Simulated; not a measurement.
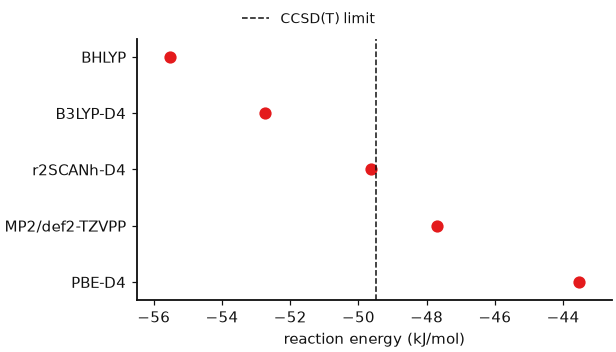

Electronic reaction energy of AlSiNH₅Br ([AlH2][NH][SiH2]Br) + SiH₄O (O[SiH3]) → Si₂H₅OBr ([SiH3]O[SiH2]Br) + AlNH₄ ([NH2][AlH2]) (SMILES in brackets) at several levels (functionals in def2-TZVPP unless a basis is named), isolated molecules at PBE0-D4 triple-zeta geometries, minima by their frequencies, no zero-point or thermal terms. The line is frozen-core CCSD(T) at the basis limit (MP2 extrapolated from triple and quadruple zeta, plus CCSD(T) less MP2 in a smaller set). No dispersion term is added to BHLYP. The distance of MP2/def2-TZVPP to the limit includes basis error.

What do zero-point energy and temperature add?

Zero-point change 1.0 kJ/mol; at 298.15 K and 1 bar the CCSD(T) limit plus thermal terms gives an enthalpy of reaction of −48.0 and a free energy of −51.4 kJ/mol (harmonic PBE0-D4 modes, ideal gas).

Give the values.

| level | kJ/mol | less CCSD(T) limit |
| --- | --- | --- |
| BHLYP | −55.5 | −6.1 |
| B3LYP-D4 | −52.7 | −3.3 |
| r2SCANh-D4 | −49.6 | −0.2 |
| MP2/def2-TZVPP | −47.7 | 1.8 |
| PBE-D4 | −43.5 | 5.9 |
| CCSD(T) limit | −49.5 | 0.0 |

Caveats: no scalar relativity up to krypton; outer-core shells are correlated without core-valence functions, which makes the correlated values less sure; one conformer of each flexible molecule.
